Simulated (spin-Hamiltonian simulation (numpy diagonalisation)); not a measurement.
# Angular dependence of the EPR lines of Cr³⁺

Each point is a computed resonance of Cr³⁺ at 9.5 GHz for one direction of the field in the zy plane; larger points absorb more strongly. Spin S = 3/2; g = 1.9784, 1.9794 and 1.9724 along x, y and z; D = 1040 MHz. Nuclei are left out.

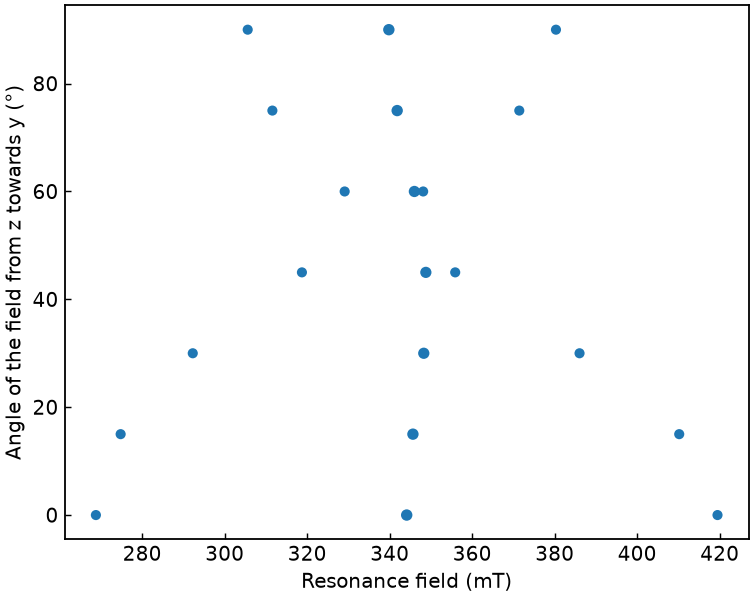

A spin of 3/2 has three allowed transitions in a strong field. With the field along z the lines run from 268.8 to 419.5 mT.
